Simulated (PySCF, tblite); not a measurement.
# C₅H₉N₃O: geometry, infrared bands and NMR shifts

What infrared bands and NMR shifts should C₅H₉N₃O (`COc1nnn(C)c1C`) show?

Programs: tblite 0.8.0 and PySCF 2.14.0, with density-fitted response routines of our own. Each step states its level of theory. These are calculated values for one molecule in the gas phase, unless marked as measured. Atoms are numbered from 0 throughout.

### 1 Starting geometry

18 atoms, charge 0, multiplicity 1; geometry from: force field or distance geometry start.

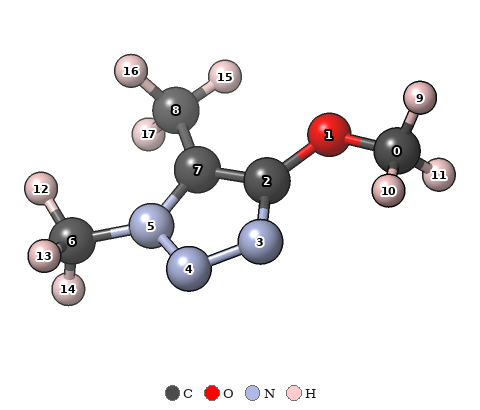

As it starts; carbon dark grey, oxygen red, nitrogen light blue, hydrogen pink, atoms numbered.

### 2 Optimising the geometry with GFN2-xTB

Job settings and geometry (Å):

```
{"job": {"kind": "relax", "xc": "GFN2-xTB", "basis": "xTB"}, "charge": 0, "multiplicity": 1}
C      3.256400     0.218400    -0.220800
O      1.947200     0.736500    -0.097500
C      0.896700    -0.164100    -0.085000
N      0.913500    -1.495000    -0.210400
N     -0.351900    -1.954100    -0.144400
N     -1.162000    -0.903200    -0.011300
C     -2.607800    -1.060800     0.074500
C     -0.429900     0.238100     0.040200
C     -0.976600     1.611400     0.189700
H      3.925000     0.661500     0.562200
H      3.310200    -0.873400    -0.058100
H      3.636800     0.462300    -1.224200
H     -3.101600    -0.230000     0.642300
H     -2.762500    -1.960100     0.727300
H     -3.022100    -1.262700    -0.907000
H     -0.211600     2.391400     0.046300
H     -1.468100     1.753900     1.199400
H     -1.800400     1.836300    -0.534800
```

Started as:

```sh
> OMP_NUM_THREADS=1 python probes_run.py task.json out
```

The driver reads the jobs from task.json and runs them one after another.

The log of the run:

```text
step      E/eV     max force
  0    -764.76442    2.246
  1    -764.96583    0.798
  2    -765.02076    0.508
  3    -765.05687    0.325
  4    -765.07249    0.276
  5    -765.08199    0.237
  6    -765.08758    0.182
  7    -765.09150    0.137
  8    -765.09479    0.153
  9    -765.09822    0.155
 10    -765.10155    0.173
 11    -765.10459    0.133
 12    -765.10731    0.159
 13    -765.10967    0.143
 14    -765.11157    0.109
 15    -765.11311    0.093
 16    -765.11454    0.105
 17    -765.11596    0.111
 18    -765.11724    0.081
 19    -765.11824    0.079
 20    -765.11906    0.077
 21    -765.11985    0.071
 22    -765.12066    0.084
 23    -765.12153    0.066
 24    -765.12253    0.115
 25    -765.12371    0.138
 26    -765.12501    0.113
 27    -765.12627    0.073
 28    -765.12732    0.066
 29    -765.12803    0.059
 30    -765.12842    0.047
 31    -765.12863    0.039
 32    -765.12879    0.029
 33    -765.12896    0.037
 34    -765.12916    0.036
 35    -765.12940    0.051
 36    -765.12975    0.066
 37    -765.13039    0.082
 38    -765.13154    0.140
 39    -765.13324    0.174
 40    -765.13542    0.146
 41    -765.13816    0.138
 42    -765.14088    0.167
 43    -765.14462    0.199
 44    -765.14023    0.378
 45    -765.15015    0.149
 46    -765.15232    0.087
 47    -765.15415    0.245
 48    -765.15604    0.075
 49    -765.15706    0.073
 50    -765.15750    0.298
 51    -765.16120    0.066
 52    -765.16240    0.051
 53    -765.16076    0.274
 54    -765.16392    0.052
 55    -765.16460    0.051
 56    -765.16537    0.165
 57    -765.16666    0.054
 58    -765.16734    0.048
 59    -765.16924    0.057
 60    -765.17021    0.079
 61    -765.17158    0.083
 62    -765.17303    0.151
 63    -765.17359    0.123
 64    -765.17529    0.065
 65    -765.17627    0.066
 66    -765.17686    0.052
 67    -765.17709    0.053
 68    -765.17736    0.051
 69    -765.17789    0.046
 70    -765.17827    0.045
 71    -765.17872    0.050
 72    -765.17911    0.049
 73    -765.17954    0.046
 74    -765.17994    0.044
 75    -765.18029    0.038
 76    -765.18054    0.040
 77    -765.18073    0.039
 78    -765.18088    0.028
 79    -765.18105    0.028
 80    -765.18126    0.035
 81    -765.18151    0.035
 82    -765.18177    0.034
 83    -765.18200    0.036
 84    -765.18225    0.044
 85    -765.18260    0.048
 86    -765.18315    0.062
 87    -765.18382    0.075
 88    -765.18442    0.057
 89    -765.18484    0.041
 90    -765.18515    0.039
 91    -765.18544    0.041
 92    -765.18573    0.043
 93    -765.18594    0.031
 94    -765.18609    0.023
 95    -765.18615    0.023
 96    -765.18624    0.028
 97    -765.18631    0.025
 98    -765.18637    0.018
 99    -765.18643    0.018
100    -765.18650    0.024
101    -765.18658    0.030
102    -765.18666    0.029
103    -765.18675    0.022
104    -765.18681    0.018
105    -765.18685    0.013
106    -765.18688    0.016
107    -765.18690    0.012
108    -765.18693    0.012
109    -765.18696    0.008
```

Relaxation path: (not every step is listed)

```csv
step,energy from step 0 (eV),largest force (eV/Å)
0,0.0000,2.2460
1,-0.2014,0.7981
2,-0.2563,0.5079
3,-0.2925,0.3250
4,-0.3081,0.2764
5,-0.3176,0.2375
6,-0.3232,0.1817
7,-0.3271,0.1368
8,-0.3304,0.1529
17,-0.3515,0.1114
26,-0.3606,0.1130
35,-0.3650,0.0511
44,-0.3758,0.3781
53,-0.3963,0.2740
62,-0.4086,0.1515
71,-0.4143,0.0500
80,-0.4168,0.0354
89,-0.4204,0.0413
98,-0.4220,0.0185
104,-0.4224,0.0181
105,-0.4224,0.0133
106,-0.4225,0.0156
107,-0.4225,0.0119
108,-0.4225,0.0119
109,-0.4225,0.0085
```

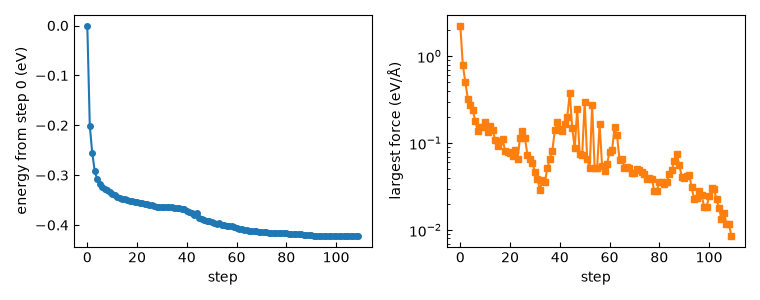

Energy and largest force along the relaxation.

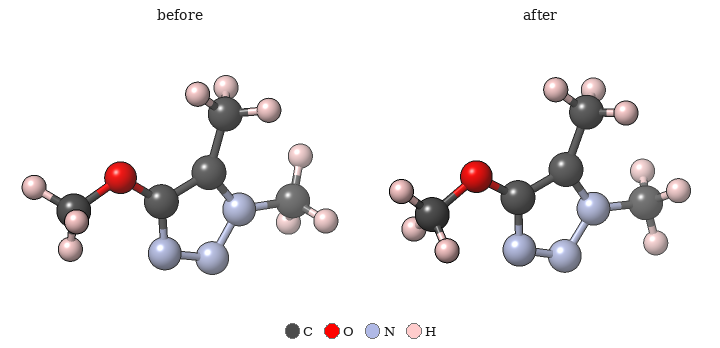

The geometry before (left) and after (right).

Close pairs (by a distance rule), those that changed most:

```csv
bond,before (Å),after (Å),change (Å)
N3–N4,1.348,1.288,-0.059
C8–H16,1.132,1.091,-0.041
O1–C2,1.384,1.347,-0.037
C6–H13,1.122,1.088,-0.034
C0–H9,1.121,1.088,-0.033
C6–H12,1.121,1.092,-0.029
C8–H17,1.120,1.091,-0.029
N5–C6,1.457,1.431,-0.026
```

The next job starts from the end point, and lists it.

### 3 Harmonic vibrations with GFN2-xTB

Job settings and geometry (Å):

```
{"job": {"kind": "ir", "xc": "GFN2-xTB", "basis": "xTB"}, "charge": 0, "multiplicity": 1}
C      3.213770     0.107763    -0.189432
O      1.970582     0.770519    -0.070058
C      0.902138    -0.049656    -0.068998
N      0.960164    -1.388326    -0.174775
N     -0.237550    -1.861253    -0.132812
N     -1.089876    -0.857219    -0.003208
C     -2.500960    -1.078816     0.085927
C     -0.429707     0.329541     0.044247
C     -1.083385     1.651265     0.181483
H      3.973410     0.884972    -0.137356
H      3.347677    -0.611967     0.621647
H      3.279146    -0.425019    -1.141329
H     -2.877755    -0.753262     1.057592
H     -2.673660    -2.146402    -0.031270
H     -3.024323    -0.531284    -0.699598
H     -0.317133     2.420081     0.222939
H     -1.682955     1.695951     1.091352
H     -1.738340     1.849427    -0.668007
```

The log of the run:

```text
mode    cm-1     km/mol
  1      87.8      9.53
  2     110.4      0.12
  3     118.7      0.85
  4     126.7      0.41
  5     168.1      1.62
  6     171.7      4.54
  7     227.9      1.61
  8     262.1      0.43
  9     325.0      2.12
 10     372.5      8.66
 11     509.9      0.76
 12     595.3     10.90
 13     620.0      5.91
 14     681.3      8.20
 15     768.0      3.67
 16     789.7      4.30
 17     971.3      1.57
 18    1040.3     15.43
 19    1041.3      9.31
 20    1046.1     11.22
 21    1102.2      0.24
 22    1129.6      2.17
 23    1142.1    126.91
 24    1157.7     10.16
 25    1224.9     28.65
 26    1293.5     72.72
 27    1310.7     98.34
 28    1390.3     36.26
 29    1390.6      0.14
 30    1400.4     15.53
 31    1415.8     72.20
 32    1447.8      5.40
 33    1450.8      8.75
 34    1461.4      3.44
 35    1471.7      2.81
 36    1472.8     10.30
 37    1476.1      4.96
 38    1503.4     51.53
 39    1592.0    184.85
 40    2956.6     26.91
 41    2974.1     29.05
 42    2981.8     18.26
 43    2984.6     24.96
 44    2995.8      4.04
 45    3000.3     46.93
 46    3029.8     20.09
 47    3051.5      1.97
 48    3061.8      7.57
```

Which atoms move in the most intense modes:

```
cm⁻¹  km/mol                               atoms
1142   126.9                    C7 25 %, O1 16 %
1294    72.7  N4 28 %, N5 24 %, N3 18 %, C2 11 %
1311    98.3           N4 35 %, N5 24 %, N3 22 %
1390    36.3         H9 22 %, H10 19 %, H11 17 %
1416    72.2           N5 24 %, C2 16 %, N3 12 %
1503    51.5           C7 32 %, N5 26 %, C2 21 %
1592   184.8                    C7 44 %, C2 42 %
3000    46.9        H16 46 %, H17 30 %, H14 14 %
```

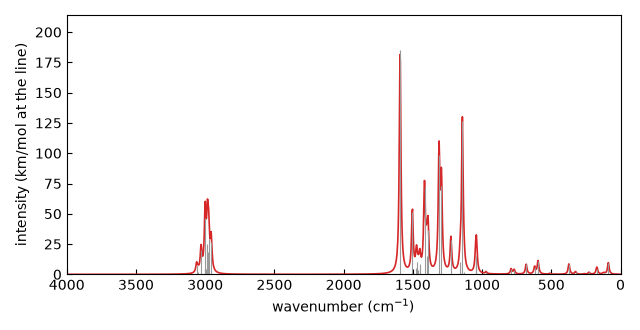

The infrared spectrum from these modes, unscaled. Lines are broadened to a width of 14 cm⁻¹ (Lorentzian).

### 4 Shielding tensors: PBE0/pcSseg-1

Settings changed since step 3:

```diff
@@ -1,2 +1,2 @@
-{"job": {"kind": "ir", "xc": "GFN2-xTB", "basis": "xTB"}, "charge": 0, "multiplicity": 1}
+{"job": {"kind": "nmr", "xc": "PBE0", "basis": "pcSseg-1"}, "charge": 0, "multiplicity": 1}
 C      3.213770     0.107763    -0.189432
```

Method: GIAO PBE0/pcSseg-1 NMR shielding, non-relativistic, gas phase.

The log of the run:

```text
coarse grid: 15288 points
cycle   1  E = -434.7046458464  dE =  1.682e+00  |g| = 6.061e-01  |ddm| = 3.981e+00
cycle   2  E = -434.6185271719  dE =  8.612e-02  |g| = 9.153e-01  |ddm| = 1.187e+00
cycle   3  E = -434.7737817887  dE = -1.553e-01  |g| = 1.426e-01  |ddm| = 7.636e-01
cycle   4  E = -434.7771023853  dE = -3.321e-03  |g| = 7.242e-02  |ddm| = 1.626e-01
cycle   5  E = -434.7782453583  dE = -1.143e-03  |g| = 1.608e-02  |ddm| = 6.996e-02
cycle   6  E = -434.7782904351  dE = -4.508e-05  |g| = 6.560e-03  |ddm| = 1.630e-02
cycle   7  E = -434.7782984775  dE = -8.042e-06  |g| = 1.745e-03  |ddm| = 5.669e-03
final grid: 148576 points
cycle   8  E = -434.8379071498  dE = -3.569e-05  |g| = 1.267e-02  |ddm| = 4.388e-02
cycle   9  E = -434.8378657389  dE =  4.141e-05  |g| = 1.950e-02  |ddm| = 2.216e-02
cycle  10  E = -434.8379376073  dE = -7.187e-05  |g| = 2.247e-03  |ddm| = 1.482e-02
cycle  11  E = -434.8379387659  dE = -1.159e-06  |g| = 5.312e-04  |ddm| = 2.305e-03
cycle  12  E = -434.8379388220  dE = -5.615e-08  |g| = 1.621e-04  |ddm| = 5.533e-04
cycle  13  E = -434.8379388272  dE = -5.210e-09  |g| = 4.146e-05  |ddm| = 1.411e-04
cycle  14  E = -434.8379388275  dE = -3.162e-10  |g| = 1.664e-05  |ddm| = 4.802e-05
converged SCF energy = -434.8379388275

GIAO shielding tensors (ppm)
atom      isotropic    diamagn.    paramagn.     s11        s22        s33       span
  0 C      129.179     242.753    -113.573    102.029    107.834    177.675     75.646
  1 O      266.418     399.315    -132.896    183.412    306.203    309.639    126.226
  2 C       21.550     257.638    -236.088    -26.791     17.156     74.284    101.075
  3 N      -80.010     332.305    -412.315   -288.175   -129.564    177.709    465.884
  4 N     -114.939     316.476    -431.415   -342.380   -114.395    111.958    454.338
  5 N       10.636     339.169    -328.534   -157.273     73.583    115.596    272.869
  6 C      151.290     244.988     -93.699    133.702    135.186    184.981     51.278
  7 C       67.464     255.921    -188.457     14.887     47.591    139.914    125.028
  8 C      178.192     247.354     -69.163    165.851    181.940    186.783     20.932
  9 H       27.649      27.582       0.067     23.437     26.084     33.425      9.988
 10 H       27.314      28.627      -1.313     23.798     24.935     33.209      9.411
 11 H       27.394      28.562      -1.168     23.974     24.804     33.403      9.429
 12 H       28.041      29.038      -0.997     23.674     26.407     34.042     10.368
 13 H       27.172      28.697      -1.525     22.659     26.468     32.387      9.728
 14 H       28.038      29.080      -1.042     23.518     26.769     33.826     10.309
 15 H       28.970      29.832      -0.862     23.079     28.871     34.960     11.881
 16 H       29.578      29.419       0.158     24.628     27.723     36.383     11.754
 17 H       29.576      29.347       0.229     24.739     27.453     36.537     11.799
```

It took 56 s on 1 thread of Arm Neoverse N1, shared host; peak memory 0.86 GiB.

Shifts follow as δ = σ(reference) − σ, with reference shieldings (ppm) from runs at the same level and on the same kind of geometry: 1H TMS 31.72, 13C TMS 186.9, 15N NH3 267.7, 17O H2O 336.1. The references are single molecules in the gas phase, so shifts against H2O, NH3 or PH3 are not on the usual liquid scales. Atoms listed in one row are averaged.

```csv
atoms,environment,σ (ppm),δ (ppm),δ scaled to CDCl3
C2,aromatic carbon bearing oxygen,21.5,165.4,159.5
C7,substituted aromatic carbon next to a ring nitrogen,67.5,119.5,114.7
C0,methyl carbon bonded to O,129.2,57.7,54.4
C6,methyl carbon bonded to N,151.3,35.6,32.9
C8,methyl carbon on an aromatic ring,178.2,8.7,6.6
"H9, H10, H11",hydrogen on a methyl carbon bonded to O,27.45,4.26,4.13
"H12, H13, H14",hydrogen on a methyl carbon bonded to N,27.75,3.97,3.85
"H15, H16, H17",hydrogen on a methyl carbon on an aromatic ring,29.37,2.34,2.31
O1,ether oxygen,266.4,69.7,–
N4,pyridine-type nitrogen of an azole,-114.9,382.7,–
N3,pyridine-type nitrogen of an azole,-80.0,347.7,–
N5,pyrrole-type ring nitrogen,10.6,257.1,–
```

The scaled column applies a straight-line fit of computed shieldings to shifts measured in CDCl3 (root-mean-square error 0.16 ppm for H, 1.9 ppm for C).

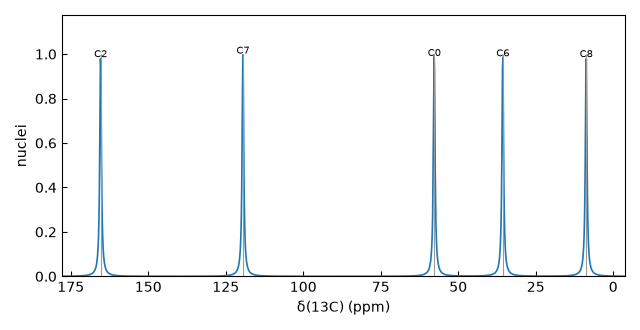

13C lines at the computed shifts, without couplings. Lines are broadened to a width of 0.63 ppm (Lorentzian).

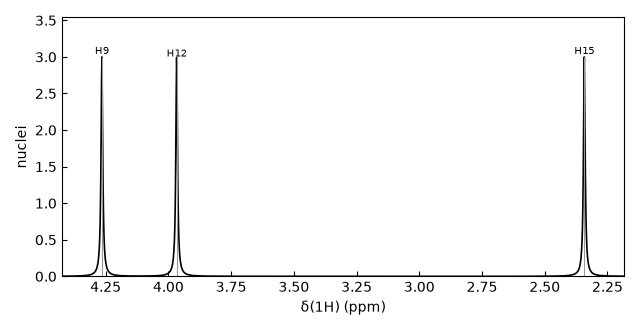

1H lines at the computed shifts, without couplings. Lines are broadened to a width of 0.01 ppm (Lorentzian).

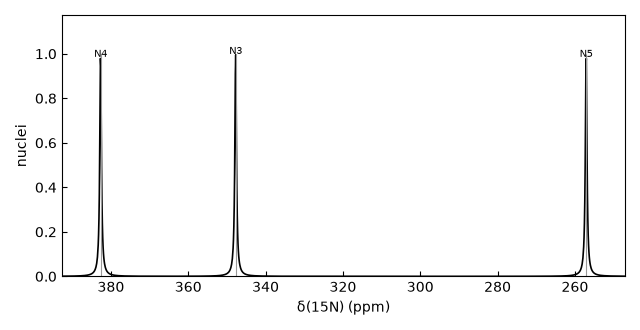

15N lines at the computed shifts, without couplings. Lines are broadened to a width of 0.50 ppm (Lorentzian).

The run also stored atomic charges by several schemes (e):

```
atoms  Mulliken    IAO  Hirshfeld  ESP fit
   C0     -0.01  -0.20      -0.04    -0.20
   O1     -0.50  -0.34      -0.12    -0.35
   C2      0.26   0.22       0.07     0.62
   N3     -0.31  -0.25      -0.16    -0.36
   N4     -0.03  -0.13      -0.10    -0.36
   N5     -0.52   0.04       0.04     0.47
   C6     -0.03  -0.32      -0.05    -0.39
   C7      0.12  -0.01       0.00    -0.23
   C8     -0.13  -0.44      -0.12    -0.57
```

ESP fit charges:

C0 -0.20; O1 -0.35; C2 0.62; N3 -0.36; N4 -0.36; N5 0.47; C6 -0.39; C7 -0.23; C8 -0.57; H9 0.15; H10 0.10; H11 0.10; H12 0.15; H13 0.14; H14 0.15; H15 0.20; H16 0.18; H17 0.18

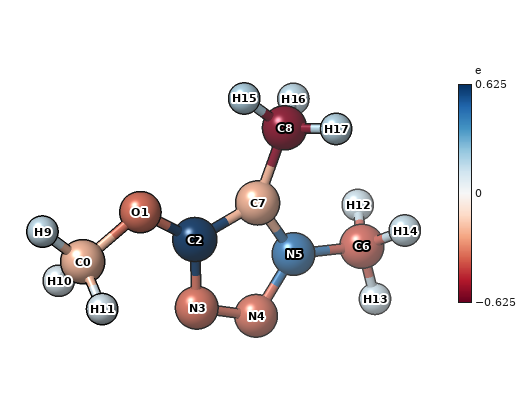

ESP fit charges, as colours on the atoms.

Mayer bond orders: C0–O1 0.89, O1–C2 1.02, C2–N3 1.38, N3–N4 1.42, N4–N5 1.21, N5–C6 0.92, N5–C7 1.01, C7–C8 1.08, C7–C2 1.35.

Ring of atoms C2, N3, N4, N5, C7: NICS(0) -13.4, NICS(1) -12.5, NICS(1)zz -30.0 ppm.

### 5 What came out

| quantity | value |
| --- | --- |
| strongest single infrared mode (GFN2-xTB) | 1592 cm⁻¹, 185 km/mol |
| zero-point energy (GFN2-xTB) | 89.9 kcal/mol |
| 13C shifts against TMS (PBE0/pcSseg-1) | 165.4, 119.5, 57.7, 35.6, 8.7 ppm |
| 1H shifts against TMS (PBE0/pcSseg-1) | 4.26, 3.97, 2.34 ppm |
| 17O shifts against H2O (PBE0/pcSseg-1) | 69.7 ppm |
| 15N shifts against NH3 (PBE0/pcSseg-1) | 382.7, 347.7, 257.1 ppm |

**Reading.** The optimisation took 109 steps and gained 0.423 eV; among the bonded pairs, N3–N4 changed most, from 1.348 to 1.288 Å. All 48 modes are real, so the xTB geometry is a minimum. The strongest single mode, at 1592 cm⁻¹, moves mainly C7 and C2. GFN2-xTB is a fitted tight-binding method: band positions and strengths are rough. Its intensities can rank the bands wrongly. The most deshielded hydrogen is H9, H10, H11 (mean) (hydrogen on a methyl carbon bonded to O), at 4.26 ppm: its carbon carries O, which withdraws density. NICS(1)zz of -30 ppm above the planar ring from C2 marks a diatropic (aromatic) ring current.
